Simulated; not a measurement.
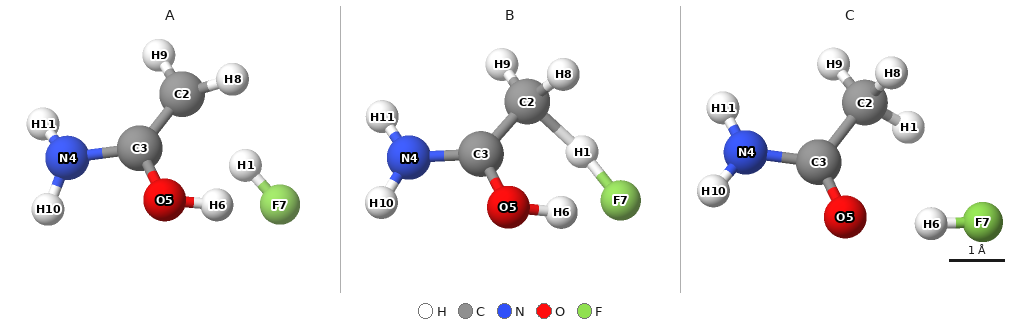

Three geometries of C2H6FNO: a saddle point and the two minima that it joins, in shuffled order. A ball-and-stick model, seen at a tilt. Sticks join atoms that are closer than about 1.2 times the sum of their covalent radii (a little more with hydrogen).

Stationary points at PBE0-D4/def2-TZVP, single-point energies with CCSD(T)/CBS, PBE-QIDH, BLYP-D4, r2SCAN-D4 (def2-TZVPP where no basis is named). The energies are electronic, without zero-point or thermal terms, and both ends are the minima reached downhill from the saddle, with any fragments still in contact. CCSD(T)/CBS stands for a frozen-core estimate: MP2 correlation extrapolated from def2-TZVPP and def2-QZVPP, CCSD(T) minus MP2 from the smaller set.

### Identify the saddle point and describe the reaction.

Frame B is the saddle point. From C over the saddle to A, bonds form: H1–F7 (2.63 → 1.17 → 0.96 Å), O5–H6 (1.58 → 1.02 → 0.97 Å). Bonds break: H1–C2 (1.09 → 1.39 → 1.88 Å), H6–F7 (0.96 → 1.50 → 2.18 Å). The saddle has one imaginary mode, 1074i cm⁻¹. With CCSD(T)/CBS the barrier is 162.7 kJ/mol from C and 40.7 kJ/mol from A, and A lies 122.0 kJ/mol above C. By Pauling bond orders of the changing bonds the saddle lies closer to A, the higher end, as Hammond's postulate suggests.

| level | barrier from C (kJ/mol) | barrier from A (kJ/mol) | A less C (kJ/mol) |
| --- | --- | --- | --- |
| CCSD(T)/CBS | 162.7 | 40.7 | 122.0 |
| PBE-QIDH | 154.7 | 32.1 | 122.6 |
| BLYP-D4 | 138.1 | 18.3 | 119.8 |
| r2SCAN-D4 | 133.6 | 15.8 | 117.8 |

Against CCSD(T)/CBS, PBE-QIDH comes closest on the barrier from C (−8.0 kJ/mol) and r2SCAN-D4 misses most (−29.1 kJ/mol).

Cost: 12 of the runs behind this (inputs of 11 atoms) needed 1.4 s to 1.8 min of wall time each (median 3.4 s), on 4 threads (processor not recorded). Of these: BLYP-D4/def2-TZVPP (3 runs), 1.4 to 1.7 s each; r2SCAN-D4/def2-TZVPP (3 runs), 2.6 to 3.2 s each; PBE0-D4/def2-TZVP vibrational analysis (3 runs), 99 s to 1.8 min each. This isn't a like-for-like benchmark. The program was a development build.
